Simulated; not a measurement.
```xyz
5
charge 0, multiplicity 1
O    -1.4432   -0.1056   -0.2750
Si   -0.2120   -0.7913    0.5677
O     0.5519    0.5862    1.1001
H    -1.2319    0.6489   -0.8361
H     1.3358    0.4526    1.6383
```

Geometry: moved along internal coordinates away from the minimum.

Work out the structure from the coordinates.

Formula H₂O₂Si. SMILES: `O[Si]O`. Among its groups: Si–O bond. Coordination: 2 O bent; 1 Si bent.

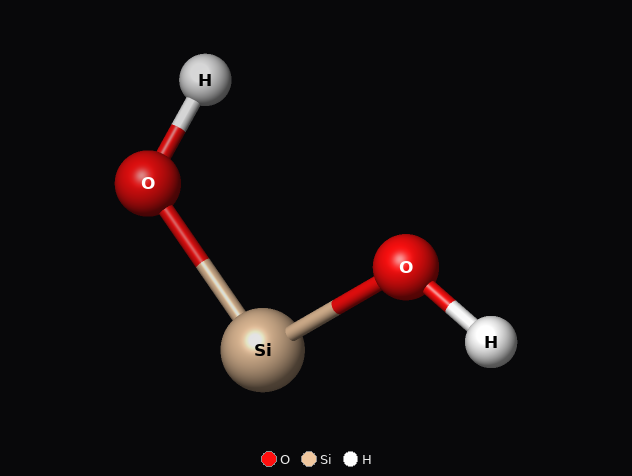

Source: calculation with the program.

The run behind this (5 atoms in its input) took 0.8 s (wall time) on 2 threads (processor not recorded). The program was a development build.
